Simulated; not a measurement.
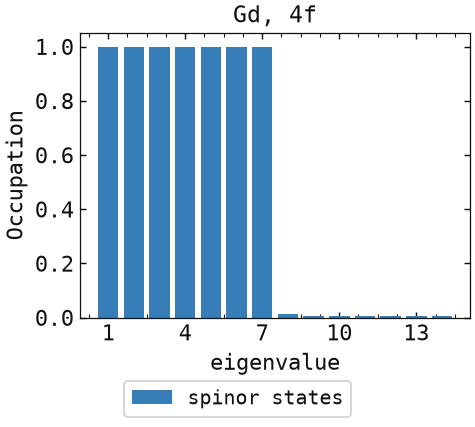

Eigenvalues of the local occupation matrix of the f shell (Löwdin-orthogonalised atomic projectors).

This input was run:

```
crystal:
  lattice:
    - [3.9154673139, 0.0, 0.0]
    - [-1.957733657, 3.3908941615, 0.0]
    - [0.0, 0.0, 6.9270145904]
  atoms:
    - { symbol: Gd, position: [0.3333333333, 0.6666666667, 0.2896399659], spin: 7.0, spin_axis: [0.0, 0.0, 1.0] }
    - { symbol: Gd, position: [0.6666666667, 0.3333333333, 0.7103600341], spin: 7.0, spin_axis: [0.0, 0.0, 1.0] }
    - { symbol: O, position: [0.3333333333, 0.6666666667, 0.6257032843] }
    - { symbol: O, position: [0.6666666667, 0.3333333333, 0.3742967157] }
    - { symbol: Se, position: [0.0, 0.0, 0.0] }
basis:
  ecutwfc: 420
  ecutrho_ratio: 4
kpoints:
  mp_grid: { grid: [4, 4, 2] }
hamiltonian:
  xc: pbe
  hubbard: { sites: [{ species: Gd, l: f, u_eff: 6.0 }] }
scf:
  occupations: { method: gaussian, width: 0.05 }
output:
  forces: true
  stress: true
  eigenvalues: true
  populations: true
  hubbard: { sites: [{ species: Gd, l: f }] }
  write_density: true
  write_potential: true
  elf: true
  volumetric_format: npy
magnetization:
  noncollinear: true
  spin_orbit: true
```

Command:
```bash
dft run input.yaml --threads 4 --pin off --max-ram 8192MiB --backend cpu --events-out ev --progress --plain --runs-dir out
```

How many states of the shell are filled, counting eigenvalues over 0.6?

Answer. Counting eigenvalues over 0.6 as filled, Gd has 7 filled f states (f⁷); the eigenvalues sum to 7.0.

The run is magnetic, with a net spin moment of 13.9 μB a cell, so time reversal doesn't pair the spinor levels. The k mesh is coarse for this system. Open shells can settle in several states, and this one need not be the lowest.

Timing: the PBE+U single point with spin-orbit coupling behind this (5 atoms in its input) took 34 s on 4 threads of Arm Neoverse V1, with a peak memory of 1.1 GiB. The host was shared with other jobs. The program was a development build.
